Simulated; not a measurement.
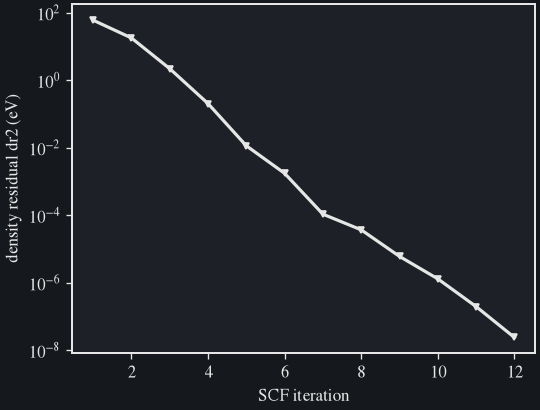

The plot shows the SCF iterations of a calculation: density residual dr2. The starting density is a sum of atomic densities corrected by a trained network.

Ga3BAs4 (8 atoms in the cell, total charge +6), run with an electronic-structure code.

```
crystal:
  lattice:
    - [3.8934025332, 0.0, 0.0]
    - [0.0, 3.9011475377, 5.5508146697]
    - [0.0, -3.9011475377, 5.5508146697]
  atoms:
    - { symbol: Ga, position: [0.5, 0.0002485617, 0.5010770228] }
    - { symbol: Ga, position: [0.5, 0.5010770228, 0.0002485617] }
    - { symbol: Ga, position: [0.0, 0.4986291436, 0.4986291436] }
    - { symbol: B, position: [0.0, 0.9969569355, 0.9969569355] }
    - { symbol: As, position: [0.5, 0.1069400671, 0.1069400671] }
    - { symbol: As, position: [0.0, 0.1128859838, 0.658776405] }
    - { symbol: As, position: [0.0, 0.658776405, 0.1128859838] }
    - { symbol: As, position: [0.5, 0.6244858805, 0.6244858805] }
basis:
  ecutwfc: 420
kpoints:
  mp_grid: { grid: [10, 6, 6] }
hamiltonian:
  xc: pbe
scf:
  occupations: { method: gaussian, width: 0.01 }
  max_iter: 75
output:
  forces: true
  eigenvalues: true
  stress: true
total_charge: 6
```

Command:
```bash
dft run input.yaml --threads 1 --pin off --max-ram 2560MiB --backend cpu --events-out ev --progress --plain --runs-dir out
```

**How did this run end?**

The run converged; it took 12 iterations. The residual falls at every step.

**Is anything amiss with this input?**

The input holds a fault (a charge that the system can't hold). The SCF closed all the same, which doesn't make the results meaningful for the real system.

The run behind this (8 atoms in its input) took 3.4 min of wall time on one thread of Intel Xeon at 2.5 GHz (Skylake/Cascade Lake), with a peak memory of 0.77 GiB. The host was shared, and the program was a development build.
